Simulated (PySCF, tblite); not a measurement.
# C₆H₄FO+: diradical character

Aim: compute the diradical character of C₆H₄FO+ (`[O+]c1cccc(F)c1`).

Computed with tblite 0.8.0 and PySCF 2.14.0 and routines of our own; the level stands in each step. Atoms count from 0.

## 1. The starting structure

12 atoms, charge 1, high-spin multiplicity 3; geometry from: distance geometry.

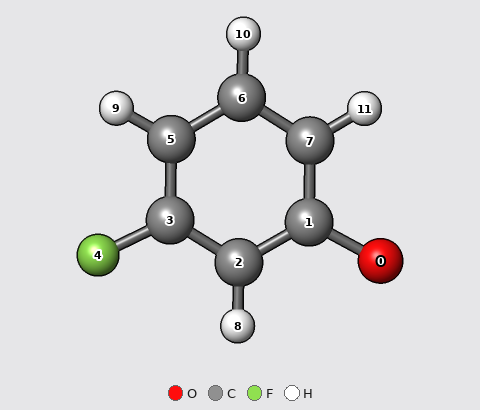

The starting geometry (oxygen red, carbon grey, fluorine green, hydrogen white).

## 2. Geometry optimisation with GFN2-xTB, multiplicity 3

The job: settings as JSON, then the geometry in Å.

```
{"job": {"kind": "relax", "method": "GFN2-xTB"}, "charge": 1, "multiplicity": 3}
O     -2.342600    -1.456100     0.000900
C     -1.149400    -0.746100     0.000300
C      0.074800    -1.382800    -0.004700
C      1.220700    -0.613600    -0.004900
F      2.472700    -1.158600    -0.009700
C      1.146300     0.764300    -0.000300
C     -0.080900     1.425500     0.004800
C     -1.218600     0.641300     0.005000
H      0.138900    -2.464200    -0.008300
H      2.062300     1.331800    -0.000600
H     -0.154300     2.506700     0.008500
H     -2.169900     1.151700     0.009000
```

Run with:

```bash
OMP_NUM_THREADS=1 python exch_run.py task.json out
```

One launch serves the whole session: the jobs run in the order shown.

The log of the run:

```text
step      E/eV     max force
  0    -627.00847    7.282
  1    -627.85829    1.221
  2    -627.89606    0.569
  3    -627.91522    0.569
  4    -627.93059    0.251
  5    -627.93371    0.174
  6    -627.93592    0.131
  7    -627.93717    0.106
  8    -627.93819    0.091
  9    -627.93882    0.079
 10    -627.93908    0.036
 11    -627.93916    0.025
 12    -627.93921    0.026
 13    -627.93927    0.025
 14    -627.93931    0.020
```

The steps of the relaxation:

```tsv
step	energy from step 0 (eV)	largest force (eV/Å)
0	0.0000	7.2819
1	-0.8498	1.2213
2	-0.8876	0.5687
3	-0.9067	0.5692
4	-0.9221	0.2509
5	-0.9252	0.1743
6	-0.9275	0.1313
7	-0.9287	0.1058
8	-0.9297	0.0914
9	-0.9303	0.0789
10	-0.9306	0.0356
11	-0.9307	0.0249
12	-0.9307	0.0257
13	-0.9308	0.0255
14	-0.9308	0.0196
```

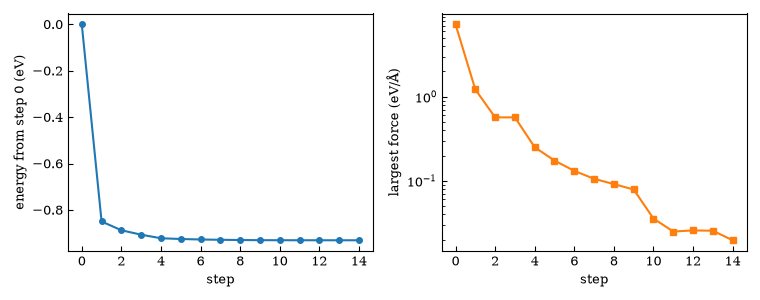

Energy and force, step by step.

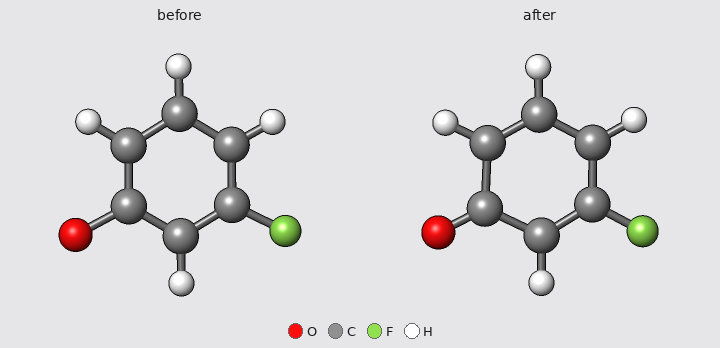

Before and after, at one scale.

Close pairs (by a distance rule), those that changed most:

```tsv
bond	before (Å)	after (Å)	change (Å)
O0–C1	1.388	1.201	-0.187
C1–C7	1.389	1.505	+0.115
C1–C2	1.380	1.446	+0.066
C3–F4	1.365	1.313	-0.052
C3–C5	1.380	1.414	+0.034
C6–C7	1.382	1.350	-0.031
C2–C3	1.380	1.366	-0.014
C6–H10	1.084	1.091	+0.007
```

The next job starts from the end point, and lists it.

## 3. Optimising the geometry at PBE0-D3(BJ)/def2-SVP, multiplicity 3

The job: settings as JSON, then the geometry in Å.

```
{"job": {"kind": "geom", "xc": "PBE0", "basis": "def2-SVP", "d3": "d3bj", "grid": 1, "mult": 3}, "charge": 1, "multiplicity": 3}
O     -2.272173    -1.407670    -0.011676
C     -1.227869    -0.814475    -0.011412
C      0.103865    -1.378431    -0.011894
C      1.235153    -0.611985    -0.006592
F      2.419645    -1.178892    -0.010653
C      1.182370     0.801229    -0.001968
C     -0.079839     1.394950    -0.000205
C     -1.231671     0.689991     0.000328
H      0.147785    -2.463313    -0.005964
H      2.103459     1.368096    -0.000447
H     -0.151693     2.483095    -0.002880
H     -2.226636     1.115934     0.011309
```

The log of the run:

```text
step   0  E = -404.96336053  max force = 0.069834
step   1  E = -404.96717149  max force = 0.041378
step   2  E = -404.97603477  max force = 0.015489
step   3  E = -404.97702645  max force = 0.008881
step   4  E = -404.97737620  max force = 0.003495
step   5  E = -404.97750866  max force = 0.002322
step   6  E = -404.97751657  max force = 0.001710
step   7  E = -404.97753298  max force = 0.000835
step   8  E = -404.97753453  max force = 0.000218
optimisation converged
```

It took 5.5 min on 1 thread of Arm Neoverse N1, shared host; peak memory 0.75 GiB.

The steps of the relaxation:

```tsv
step	energy from step 0 (eV)	largest force component (eV/Å)
0	0.0000	3.5910
1	-0.1037	2.1277
2	-0.3449	0.7965
3	-0.3719	0.4567
4	-0.3814	0.1797
5	-0.3850	0.1194
6	-0.3852	0.0879
7	-0.3857	0.0429
8	-0.3857	0.0112
```

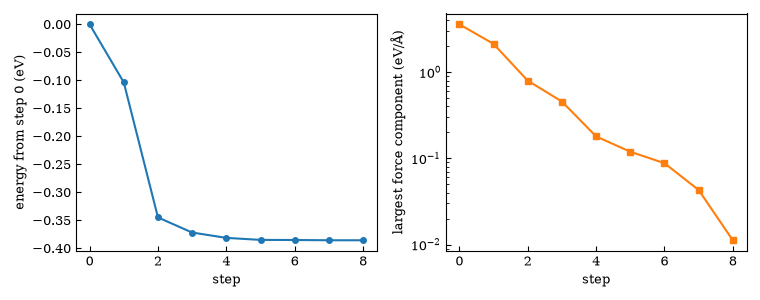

Energy and force, step by step.

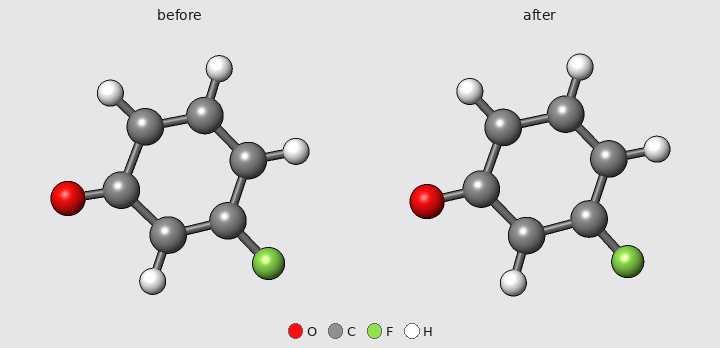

Before and after, at one scale.

Distances of close pairs at the start and the end, largest changes first:

```tsv
bond	before (Å)	after (Å)	change (Å)
C2–C3	1.366	1.440	+0.074
C6–C7	1.350	1.423	+0.072
C1–C7	1.505	1.454	-0.051
O0–C1	1.201	1.238	+0.037
C3–F4	1.313	1.281	-0.032
C7–H11	1.082	1.094	+0.012
C5–H9	1.082	1.092	+0.011
C2–H8	1.086	1.095	+0.009
```

The end geometry stands in the next job.

```tsv
at the end point	value
point group (found at 0.08 Å tolerance)	Cs
⟨S²⟩	2.036
```

## 4. Geometry optimisation at PBE0-D3(BJ)/def2-SVP, multiplicity 1 (broken symmetry allowed)

The job: settings as JSON, then the geometry in Å.

```
{"job": {"kind": "geom", "xc": "PBE0", "basis": "def2-SVP", "d3": "d3bj", "grid": 1, "mult": 1, "from_first": true, "bs": true}, "charge": 1, "multiplicity": 1}
O     -2.260567    -1.491938    -0.008495
C     -1.231012    -0.804761    -0.005548
C      0.080299    -1.413770    -0.009064
C      1.252444    -0.576594    -0.007448
F      2.394245    -1.158185    -0.009398
C      1.187524     0.827444    -0.002587
C     -0.066449     1.418998     0.000644
C     -1.262699     0.648697    -0.001216
H      0.181090    -2.503929    -0.013057
H      2.112572     1.408544    -0.001140
H     -0.141448     2.510666     0.004881
H     -2.243602     1.133356     0.000373
```

The log of the run:

```text
step   0  E = -404.98785018  max force = 0.043512
step   1  E = -404.99603668  max force = 0.032713
step   2  E = -404.99725418  max force = 0.021773
step   3  E = -404.99960179  max force = 0.004232
step   4  E = -404.99957329  max force = 0.009022
step   5  E = -404.99979802  max force = 0.001065
step   6  E = -404.99979779  max force = 0.001101
step   7  E = -404.99980843  max force = 0.000280
optimisation converged
```

Run time: 2.7 min. Hardware: 1 thread of Arm Neoverse N1, shared host; peak memory 0.5 GiB.

Step by step:

```tsv
step	energy from step 0 (eV)	largest force component (eV/Å)
0	0.0000	2.2375
1	-0.2228	1.6822
2	-0.2559	1.1196
3	-0.3198	0.2176
4	-0.3190	0.4639
5	-0.3251	0.0548
6	-0.3251	0.0566
7	-0.3254	0.0144
```

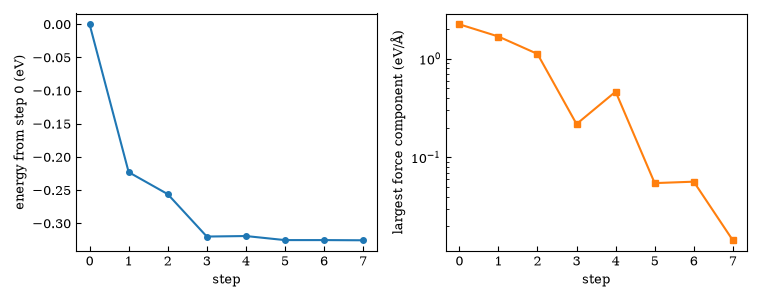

Energy and force, step by step.

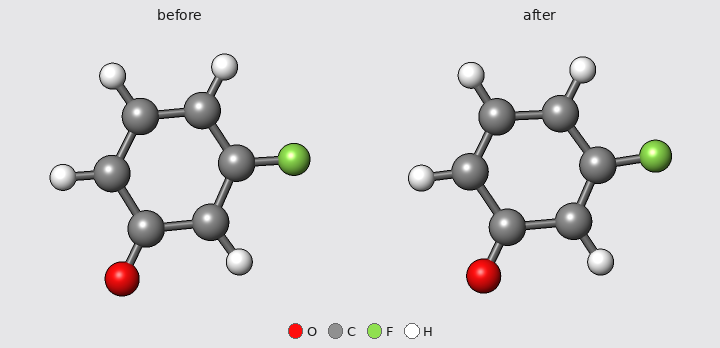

Before and after, at one scale.

Distances of close pairs at the start and the end, largest changes first:

```tsv
bond	before (Å)	after (Å)	change (Å)
C2–C3	1.440	1.362	-0.078
C6–C7	1.423	1.365	-0.057
C1–C7	1.454	1.495	+0.041
C1–C2	1.446	1.483	+0.037
O0–C1	1.238	1.209	-0.029
C5–C6	1.387	1.415	+0.028
C3–F4	1.281	1.302	+0.021
C3–C5	1.406	1.426	+0.020
```

The end geometry:

```xyz
12

O    -2.1968   -1.4595   -0.0112
C    -1.1875   -0.7936   -0.0076
C     0.1501   -1.4341   -0.0093
C     1.2537   -0.6355   -0.0063
F     2.4631   -1.1187   -0.0077
C     1.1172    0.7837   -0.0015
C    -0.1332    1.4461    0.0010
C    -1.2759    0.6986   -0.0016
H     0.2066   -2.5265   -0.0132
H     2.0454    1.3687    0.0003
H    -0.1594    2.5381    0.0049
H    -2.2809    1.1313    0.0001
```

```tsv
at the end point	value
point group (found at 0.08 Å tolerance)	Cs
⟨S²⟩	0.000
```

## 5. Diradical character: CASSCF and SC-NEVPT2/def2-SVP (2,2), geometry of multiplicity 3

The job, as its differences from that of step 4:

```diff
@@ -1,2 +1,2 @@
-{"job": {"kind": "geom", "xc": "PBE0", "basis": "def2-SVP", "d3": "d3bj", "grid": 1, "mult": 1, "from_first": true, "bs": true}, "charge": 1, "multiplicity": 1}
+{"job": {"kind": "cas", "basis": "def2-SVP", "active": "magnetic"}, "charge": 1, "high_spin_multiplicity": 3}
 O     -2.260567    -1.491938    -0.008495
```

Level: CASSCF and SC-NEVPT2/def2-SVP spin states, gas phase.

The log of the run:

```text
start orbitals: natural orbitals of the high-spin HF determinant (converged)
active space: 2 electrons in 2 orbitals, 27 closed; orbitals optimised for multiplicities 3 1
macro   0  E = -403.1131444330  dE =  0.000e+00  |g| = 3.675e-01
macro   1  E = -403.1418070032  dE = -2.866e-02  |g| = 2.931e-01
macro   2  E = -403.1520126675  dE = -1.021e-02  |g| = 8.702e-02
macro   3  E = -403.1543944893  dE = -2.382e-03  |g| = 5.513e-02
macro   4  E = -403.1566162360  dE = -2.222e-03  |g| = 5.261e-02
macro   5  E = -403.1580613516  dE = -1.445e-03  |g| = 5.788e-02
macro   6  E = -403.1590077588  dE = -9.464e-04  |g| = 3.139e-02
macro   7  E = -403.1592840394  dE = -2.763e-04  |g| = 1.124e-02
macro   8  E = -403.1593203758  dE = -3.634e-05  |g| = 6.547e-03
macro   9  E = -403.1593380898  dE = -1.771e-05  |g| = 4.241e-03
macro  10  E = -403.1593438058  dE = -5.716e-06  |g| = 2.916e-03
macro  11  E = -403.1593468553  dE = -3.050e-06  |g| = 1.881e-03
macro  12  E = -403.1593480842  dE = -1.229e-06  |g| = 1.404e-03
macro  13  E = -403.1593490535  dE = -9.694e-07  |g| = 1.147e-03
macro  14  E = -403.1593494929  dE = -4.393e-07  |g| = 8.594e-04
macro  15  E = -403.1593496509  dE = -1.580e-07  |g| = 4.146e-04
macro  16  E = -403.1593497193  dE = -6.847e-08  |g| = 2.757e-04
CASSCF converged, mean energy = -403.1593497193
2S+1 = 3  root 0  E(CAS) = -403.15356935  E(NEVPT2) = -404.23689915  occupations 1.000 1.000
2S+1 = 1  root 0  E(CAS) = -403.16513009  E(NEVPT2) = -404.26397443  occupations 1.701 0.299
2S+1 = 1  root 1  E(CAS) = -402.99485231  E(NEVPT2) = -404.24154398  occupations 1.285 0.715
2S+1 = 1  root 2  E(CAS) = -402.93930688  E(NEVPT2) = -404.18993051  occupations 1.741 0.259
D(spin-spin) = 0.0685 cm-1, E/D = 0.109
D(spin-orbit) = 0.0000 cm-1, D(total) = 0.0685 cm-1, E/D = 0.109
```

Run time: 17 s. Hardware: 1 thread of Arm Neoverse N1, shared host; peak memory 0.38 GiB.

From this job:

```tsv
quantity	value
J (CASSCF)	-1269 cm⁻¹
J (NEVPT2)	-2971 cm⁻¹
low less high spin (NEVPT2)	-17.0 kcal/mol
diradical index y0	0.30
zero-field D	0.069 cm⁻¹
```

Mulliken spin populations of the high-spin state:

```tsv
atom	value (e)
O0	0.15
C1	0.00
C2	0.70
C3	0.19
F4	0.03
C5	0.19
C6	0.15
C7	0.59
H8	0.00
H9	0.00
H10	0.00
H11	0.00
```

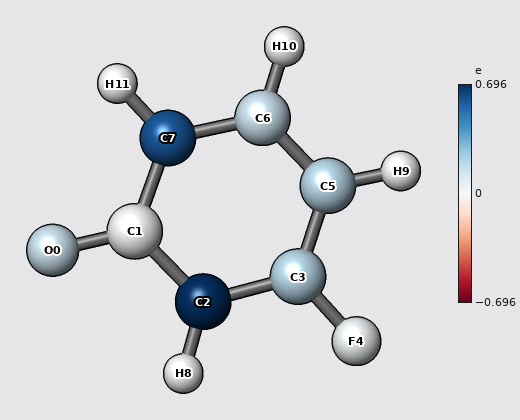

Mulliken spin populations of the high-spin state, as colours on the atoms.

## 6. Diradical character: CASSCF and SC-NEVPT2/def2-SVP (6,6), geometry of multiplicity 3

The job, as its differences from that of step 5:

```diff
@@ -1,2 +1,2 @@
-{"job": {"kind": "cas", "basis": "def2-SVP", "active": "magnetic"}, "charge": 1, "high_spin_multiplicity": 3}
+{"job": {"kind": "cas", "basis": "def2-SVP", "active": "natural", "max": 8}, "charge": 1, "high_spin_multiplicity": 3}
 O     -2.260567    -1.491938    -0.008495
```

Level: CASSCF and SC-NEVPT2/def2-SVP spin states, gas phase.

The log of the run:

```text
start orbitals: natural orbitals of the high-spin HF determinant (converged)
active space: 6 electrons in 6 orbitals, 25 closed; orbitals optimised for multiplicities 3 1
macro   0  E = -403.2313103436  dE =  0.000e+00  |g| = 1.896e-01
macro   1  E = -403.2359410849  dE = -4.631e-03  |g| = 6.399e-02
macro   2  E = -403.2366135120  dE = -6.724e-04  |g| = 1.876e-02
macro   3  E = -403.2366935678  dE = -8.006e-05  |g| = 6.530e-03
macro   4  E = -403.2367050167  dE = -1.145e-05  |g| = 2.627e-03
macro   5  E = -403.2367077245  dE = -2.708e-06  |g| = 1.588e-03
macro   6  E = -403.2367101534  dE = -2.429e-06  |g| = 1.535e-03
macro   7  E = -403.2367115376  dE = -1.384e-06  |g| = 1.332e-03
macro   8  E = -403.2367119876  dE = -4.500e-07  |g| = 5.017e-04
macro   9  E = -403.2367120404  dE = -5.276e-08  |g| = 1.463e-04
CASSCF converged, mean energy = -403.2367120404
2S+1 = 3  root 0  E(CAS) = -403.22476192  E(NEVPT2) = -404.24148760  occupations 1.934 1.900 1.013 0.995 0.096 0.061
2S+1 = 3  root 1  E(CAS) = -403.14488115  E(NEVPT2) = -404.16466488  occupations 1.907 1.802 1.109 0.905 0.189 0.088
2S+1 = 1  root 0  E(CAS) = -403.24866216  E(NEVPT2) = -404.26739312  occupations 1.933 1.862 1.795 0.258 0.079 0.073
2S+1 = 1  root 1  E(CAS) = -403.15968820  E(NEVPT2) = -404.20317933  occupations 1.955 1.921 1.142 0.863 0.071 0.047
2S+1 = 1  root 2  E(CAS) = -403.12205931  E(NEVPT2) = -404.14295587  occupations 1.895 1.584 1.211 0.966 0.244 0.101
D(spin-spin) = -0.0675 cm-1, E/D = 0.265
D(spin-orbit) = -0.0000 cm-1, D(total) = -0.0675 cm-1, E/D = 0.265
```

Wall time 11 s (1 thread of Arm Neoverse N1, shared host); peak memory 0.38 GiB.

In short:

```tsv
quantity	value
J (CASSCF)	-2623 cm⁻¹
J (NEVPT2)	-2843 cm⁻¹
low less high spin (NEVPT2)	-16.3 kcal/mol
diradical index y0	0.26
zero-field D	-0.068 cm⁻¹
```

## 7. Diradical character: CASSCF and SC-NEVPT2/def2-SVP (4,4), geometry of multiplicity 3

The job, as its differences from that of step 6:

```diff
@@ -1,2 +1,2 @@
-{"job": {"kind": "cas", "basis": "def2-SVP", "active": "natural", "max": 8}, "charge": 1, "high_spin_multiplicity": 3}
+{"job": {"kind": "cas", "basis": "def2-SVP", "active": "natural", "max": 4, "thr": 0.006, "orbitals": "high"}, "charge": 1, "high_spin_multiplicity": 3}
 O     -2.260567    -1.491938    -0.008495
```

With the program's defaults for keys left out, this is: CASSCF and SC-NEVPT2/def2-SVP spin states, gas phase.

The log of the run:

```text
start orbitals: natural orbitals of the high-spin HF determinant (converged)
active space: 4 electrons in 4 orbitals, 26 closed; orbitals optimised for multiplicities 3
macro   0  E = -403.1990107277  dE =  0.000e+00  |g| = 6.233e-02
macro   1  E = -403.2020081464  dE = -2.997e-03  |g| = 4.138e-02
macro   2  E = -403.2034365880  dE = -1.428e-03  |g| = 2.673e-02
macro   3  E = -403.2038636436  dE = -4.271e-04  |g| = 2.171e-02
macro   4  E = -403.2041882698  dE = -3.246e-04  |g| = 1.298e-02
macro   5  E = -403.2042486928  dE = -6.042e-05  |g| = 7.077e-03
macro   6  E = -403.2042702888  dE = -2.160e-05  |g| = 3.304e-03
macro   7  E = -403.2042744945  dE = -4.206e-06  |g| = 2.004e-03
macro   8  E = -403.2042755468  dE = -1.052e-06  |g| = 9.625e-04
macro   9  E = -403.2042757196  dE = -1.728e-07  |g| = 4.291e-04
macro  10  E = -403.2042757631  dE = -4.356e-08  |g| = 2.050e-04
CASSCF converged, mean energy = -403.2042757631
2S+1 = 3  root 0  E(CAS) = -403.20427576  E(NEVPT2) = -404.23586106  occupations 1.909 1.003 1.000 0.088
2S+1 = 3  root 1  E(CAS) = -403.04509163  E(NEVPT2) = -404.10147029  occupations 1.798 1.053 1.001 0.147
2S+1 = 1  root 0  E(CAS) = -403.20102550  E(NEVPT2) = -404.24546249  occupations 1.878 1.603 0.432 0.087
2S+1 = 1  root 1  E(CAS) = -403.12757839  E(NEVPT2) = -404.18424206  occupations 1.952 1.057 0.944 0.047
2S+1 = 1  root 2  E(CAS) = -402.98345383  E(NEVPT2) = -404.16604930  occupations 1.879 1.570 0.479 0.072
D(spin-spin) = 0.0442 cm-1, E/D = 0.073
D(spin-orbit) = 0.0000 cm-1, D(total) = 0.0442 cm-1, E/D = 0.073
```

Run time: 9.3 s. Hardware: 1 thread of Arm Neoverse N1, shared host; peak memory 0.38 GiB.

J and the spin gap of this run are not to be taken as properties: the orbitals were optimised for multiplicity 3 alone, so the other state lies too high.

(Part 1 of 4 ends here.)
